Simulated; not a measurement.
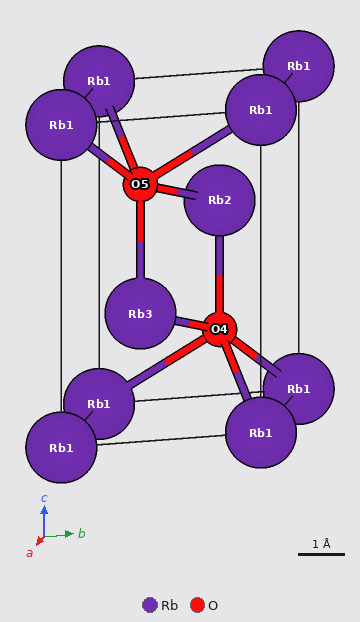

The input geometry of run A (ball-and-stick view of the cell of the calculation, seen slightly off an axis; atoms are numbered from 1 in the order of the input).

# Two runs on Rb3O2

System: Rb3O2 (5 atoms in the cell).
Method of run A: DFT PBE, scalar-relativistic, plane waves, PAW, no spin polarisation.

The structure was built on a prototype by a generator; it need not be a known phase. Text and figures count atoms from 1; the logs count them from 0 in places.

**The input, run A**
```yaml
crystal:
  lattice:
    - [4.6462819462, 0.0, 0.0]
    - [-2.3231409731, 4.0237981985, 0.0]
    - [0.0, 0.0, 7.2288599822]
  atoms:
    - { symbol: Rb, position: [0.0, 0.0, 0.0] }
    - { symbol: Rb, position: [0.3333333333, 0.6666666667, 0.645] }
    - { symbol: Rb, position: [0.6666666667, 0.3333333333, 0.355] }
    - { symbol: O, position: [0.3333333333, 0.6666666667, 0.245] }
    - { symbol: O, position: [0.6666666667, 0.3333333333, 0.755] }
basis:
  ecutwfc: 420
kpoints:
  mp_grid: { grid: [6, 6, 4] }
hamiltonian:
  xc: pbe
scf:
  occupations: { method: gaussian, width: 0.1 }
  lower_state_search: "off"
output:
  forces: true
  stress: true
  eigenvalues: true
```

Command:
```bash
dft run input.yaml --threads 1 --pin off --max-ram 2560MiB --backend cpu --events-out ev --progress --plain --runs-dir out
```

Hardware: 1 thread of Arm Neoverse V1, 112 GiB of memory available, shared host.

**Output, shortened to warnings, some set-up lines, iterations and results (run A)**
```
Basis set: ecut = 420 eV, 2659 PW (Γ), exchange–correlation on 64×64×100 points (8 copies of the dense FFT grid, shifted against one another)
Symmetry: 12 space group operations
k-points: 24 of 144
Initial density: superposition of atomic densities (neutral atoms: chi_scale 0, normalization atom), corrected by the library's trained network
[...]
SCF iter   1: F=—  HF=-10935.946594 eV  |F-HF|=—  |Δ(HF+E_count)|=         —  Δρ=3.02e-3  dr2=5.05e-3  ethr=1.77e-3  ⟨swp⟩=6.9  Hψ=2966  notcnv=0
SCF iter   2: F=—  HF=-10935.948393 eV  |F-HF|=—  |Δ(HF+E_count)|=   1.80e-3  Δρ=3.30e-3  dr2=5.09e-3  ethr=1.30e-5  ⟨swp⟩=2.0  Hψ=1234  notcnv=0
SCF iter   3: F=—  HF=-10935.947312 eV  |F-HF|=—  |Δ(HF+E_count)|=   1.08e-3  Δρ=6.68e-4  dr2=2.52e-4  ethr=1.30e-5  ⟨swp⟩=2.0  Hψ=982  notcnv=0
SCF iter   4: F=—  HF=-10935.947353 eV  |F-HF|=—  |Δ(HF+E_count)|=   4.15e-5  Δρ=2.67e-4  dr2=4.19e-5  ethr=6.45e-7  ⟨swp⟩=2.4  Hψ=931  notcnv=0
SCF iter   5: F=—  HF=-10935.947309 eV  |F-HF|=—  |Δ(HF+E_count)|=   4.39e-5  Δρ=5.61e-5  dr2=2.86e-6  ethr=1.08e-7  ⟨swp⟩=2.2  Hψ=882  notcnv=0
SCF iter   6: F=—  HF=-10935.947312 eV  |F-HF|=—  |Δ(HF+E_count)|=   2.69e-6  Δρ=1.90e-5  dr2=6.89e-7  ethr=7.33e-9  ⟨swp⟩=2.2  Hψ=863  notcnv=0
SCF iter   7: F=—  HF=-10935.947312 eV  |F-HF|=—  |Δ(HF+E_count)|=   2.36e-7  Δρ=1.04e-5  dr2=2.50e-7  ethr=1.77e-9  ⟨swp⟩=2.5  Hψ=941  notcnv=0
SCF iter   8: F=-10935.947312 eV  HF=-10935.947312 eV  |F-HF|=4.76e-8  |Δ(HF+E_count)|=   3.12e-8  Δρ=6.03e-6  dr2=6.34e-8  ethr=2.56e-10  ⟨swp⟩=8.7  Hψ=2728  notcnv=0
SCF 1 converged in 8 iterations: F = -10935.947312 eV  dr2 = 6.34e-8
SCF converged after 8 iterations
Free energy (F): -10935.947312 eV
Harris-Foulkes:  -10935.947312 eV  (|F-HF|=4.76e-8)
Internal energy: -10935.871125 eV  (E = F + TS)
E sigma→0 (E₀):  -10935.909219 eV
Entropy (-TS):   -0.076187 eV (-15.237 meV/atom)
Fermi energy:    3.941087 eV
--- Per-component energies (eV) ---
  E_band       = -239.587047
  E_kinetic    = 924.575278
  E_local      = -2355.919551  (includes V_loc(G=0)·N_el)
  E_nonlocal   = 616.057018
  E_hartree    = 677.890753
  E_xc         = -540.558860
  E_vxc        = -600.456548  (∫ρ·V_xc dr)
  E_paw        = -8168.009430  (= ΣΔE_a)
  E_vpaw       = -179.635450  (= ΣTr[D̂ρ^β])
  E_aug_tail   = 0.004677  (compensation charges beyond the density's cutoff)
  E_ewald      = -2089.911010
  E_smearing   = -0.076187  (= −TS)
  E_closure    = 0.000000  (closes the sum)
  Σ components = -10935.947312   (vs F -10935.947312, Δ=0.00e0)
--- Forces (eV/Å), atoms counted from 1 ---
  atom   1  Rb     0.00000000     0.00000000     0.00000000
  atom   2  Rb    -0.00000000    -0.00000000     0.37258963
  atom   3  Rb     0.00000000     0.00000000    -0.37258963
  atom   4  O      0.00000000    -0.00000000     0.07403344
  atom   5  O     -0.00000000     0.00000000    -0.07403344
  max |Σ_I F_I| component: 1.25e-16 eV/Å
--- Stress (GPa, compression-positive) ---
       -0.606181       0.000000       0.000000
        0.000000      -0.606181       0.000000
        0.000000       0.000000       0.238889
  P = ⅓ Tr σ = -0.3245 GPa (-3.245 kbar)
```

The input of run B differs as follows (lines with − go, lines with + come):
```diff
-    - { symbol: O, position: [0.3333333333, 0.6666666667, 0.245] }
-    - { symbol: O, position: [0.6666666667, 0.3333333333, 0.755] }
+    - { symbol: O, position: [0.3333333333, 0.6666666667, 0.245], spin: 1.0 }
+    - { symbol: O, position: [0.6666666667, 0.3333333333, 0.755], spin: 1.0 }
+  populations: true
+magnetization:
+  spin_polarized: true
```

Predict how the results change.

With the same functional and potentials, run B lies 23.3 meV per atom lower. With spin allowed, the absolute moment of the cell comes to 1.07 μB. Exchange favours parallel spins in the open shell, so the polarised state lies below the unpolarised one. The SCF takes 14 iterations against 8. On the same kind of shared host run B took about 3.4 times as long. The two runs start from different initial densities, which also moves the count.

**Output, shortened to warnings, some set-up lines, iterations and results (run B)**
```
Basis set: ecut = 420 eV, 2659 PW (Γ), exchange–correlation on 64×64×100 points (8 copies of the dense FFT grid, shifted against one another)
Symmetry: 12 space group operations
k-points: 24 of 144
Initial density: superposition of atomic densities (chi_scale 0.1, normalization cell, long waves kept (reshape's long-wave potential 0.05 eV rms))
[...]
SCF iter   1: F=—  HF=-10938.324789 eV  |F-HF|=—  |Δ(HF+E_count)|=         —  Δρ=6.17e-2 (↑6.17e-2 ↓3.71e-2)  dr2=1.32e1  dr2_m=2.29e-1  M=1.000 μB ∫|m|=1.497 μB  β_m=0.30  …
SCF iter   2: F=—  HF=-10936.153142 eV  |F-HF|=—  |Δ(HF+E_count)|=    2.17e0  Δρ=2.05e-2 (↑2.05e-2 ↓9.96e-3)  dr2=1.19e0  dr2_m=1.35e-1  M=1.000 μB ∫|m|=1.272 μB  β_m=0.30  …
SCF iter   3: F=—  HF=-10936.038937 eV  |F-HF|=—  |Δ(HF+E_count)|=   1.14e-1  Δρ=1.03e-2 (↑1.03e-2 ↓1.03e-2)  dr2=4.64e-1  dr2_m=8.07e-2  M=1.000 μB ∫|m|=1.202 μB  β_m=0.30  …
SCF iter   4: F=—  HF=-10935.998825 eV  |F-HF|=—  |Δ(HF+E_count)|=   4.01e-2  Δρ=8.37e-3 (↑5.81e-3 ↓8.37e-3)  dr2=7.73e-2  dr2_m=4.93e-2  M=1.000 μB ∫|m|=1.155 μB  β_m=0.30  …
SCF iter   5: F=—  HF=-10936.019430 eV  |F-HF|=—  |Δ(HF+E_count)|=   2.06e-2  Δρ=5.36e-3 (↑5.35e-3 ↓5.36e-3)  dr2=3.80e-2  dr2_m=2.86e-2  M=1.000 μB ∫|m|=1.140 μB  β_m=0.30  …
[... 5 lines ...]
SCF iter  11: F=—  HF=-10936.063973 eV  |F-HF|=—  |Δ(HF+E_count)|=   6.59e-6  Δρ=3.74e-5 (↑3.74e-5 ↓2.47e-5)  dr2=6.64e-6  dr2_m=7.92e-7  M=1.000 μB ∫|m|=1.075 μB  β_m=0.95  …
SCF iter  12: F=—  HF=-10936.063977 eV  |F-HF|=—  |Δ(HF+E_count)|=   3.98e-6  Δρ=7.87e-6 (↑4.02e-6 ↓7.87e-6)  dr2=2.28e-7  dr2_m=2.14e-8  M=1.000 μB ∫|m|=1.075 μB  β_m=0.97  …
SCF iter  13: F=-10936.063977 eV  HF=-10936.063977 eV  |F-HF|=2.81e-8  |Δ(HF+E_count)|=   2.74e-8  Δρ=3.40e-6 (↑1.89e-6 ↓3.40e-6)  dr2=5.54e-8  dr2_m=3.73e-9  M=1.000 μB …
SCF iter  14: F=-10936.063977 eV  HF=-10936.063977 eV  |F-HF|=5.59e-9  |Δ(HF+E_count)|=   3.83e-8  Δρ=8.39e-7 (↑8.39e-7 ↓7.78e-7)  dr2=6.18e-9  dr2_m=1.57e-10  M=1.000 μB …
SCF 1 converged in 14 iterations: F = -10936.063977 eV  dr2 = 6.18e-9
SCF converged after 14 iterations
Magnetization: 1.0000 μB (20.0000 up, 19.0000 down)
Absolute magnetization: 1.0740 μB (∫|ρ↑−ρ↓|, with the PAW one-centre terms)
Spin contamination: 0.0075 ħ² per cell (⟨S²⟩ above its minimum at these occupations)
Per-site moments (μB) at R_I (Å): [(-0.001146031730762717, 1.3259594217786772), (0.007489001228225093, 1.1541364680877721), (0.007489001228225084, 1.1541364680877721), (0.48961864583784176, 1.1541364680877721), (0.48961864583784204, 1.1541364680877721)]
Free energy (F): -10936.063977 eV
Harris-Foulkes:  -10936.063977 eV  (|F-HF|=5.59e-9)
Internal energy: -10936.013045 eV  (E = F + TS)
E sigma→0 (E₀):  -10936.038511 eV
Entropy (-TS):   -0.050932 eV (-10.186 meV/atom)
Fermi energy:    4.204744 eV
--- Per-component energies (eV) ---
  E_band       = -239.725102
  E_kinetic    = 924.669364
  E_local      = -2356.131751  (includes V_loc(G=0)·N_el)
  E_nonlocal   = 616.162227
  E_hartree    = 677.977841
  E_xc         = -540.642191
  E_vxc        = -600.568747  (∫ρ·V_xc dr)
  E_paw        = -8168.142207  (= ΣΔE_a)
  E_vpaw       = -179.817665  (= ΣTr[D̂ρ^β])
  E_aug_tail   = 0.004682  (compensation charges beyond the density's cutoff)
  E_ewald      = -2089.911010
  E_smearing   = -0.050932  (= −TS)
  E_closure    = 0.000000  (closes the sum)
  Σ components = -10936.063977   (vs F -10936.063977, Δ=0.00e0)
--- Forces (eV/Å), atoms counted from 1 ---
  atom   1  Rb    -0.00000000     0.00000000     0.00000000
  atom   2  Rb    -0.00000000    -0.00000000     0.36111500
  atom   3  Rb     0.00000000     0.00000000    -0.36111500
  atom   4  O      0.00000000    -0.00000000     0.05754450
  atom   5  O      0.00000000     0.00000000    -0.05754450
  max |Σ_I F_I| component: 3.70e-17 eV/Å
--- Stress (GPa, compression-positive) ---
       -0.523851       0.000000       0.000000
        0.000000      -0.523851       0.000000
        0.000000      -0.000000       0.288261
  P = ⅓ Tr σ = -0.2531 GPa (-2.531 kbar)
--- Löwdin populations: 5 sites ---
  site symbol       q [e]    m [muB]
     0     Rb      8.1905    -0.0149
     1     Rb      8.1728    -0.0075
     2     Rb      8.1728    -0.0075
     3      O      7.0437     0.5284
     4      O      7.0437     0.5284
  spilling = 0.009656 (of n_electrons = 39.000000)
```

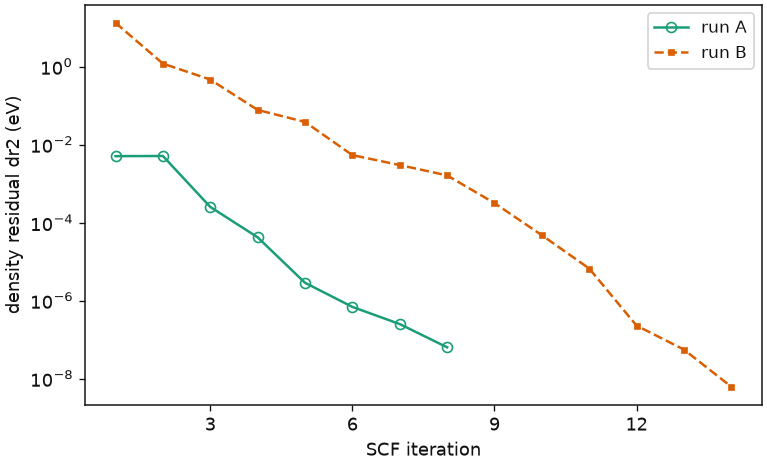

Convergence of the two runs: density residual dr2 against the SCF iteration. Run A takes 8 iterations in all, and run B takes 14.

**The two runs side by side**

```tsv
quantity	run A	run B
outcome	converged	converged
free energy per atom (eV)	−2187.1895	−2187.2128
energy per atom, smearing taken to zero (eV)	−2187.1818	−2187.2077
gap on the mesh (eV)	0.00	0.00
pressure (GPa)	−0.32	−0.25
largest force (eV/Å)	0.373	0.361
SCF iterations	8	14
irreducible k-points	24	24
plane waves at Γ	2659	2659
net moment of the cell (μB)	–	1.00
absolute moment of the cell (μB)	–	1.07
wall time (shared host)	5.6 s	19 s
```

For run A: The cell holds an odd number of electrons but the run has no spin polarisation, so it comes out as a metal.
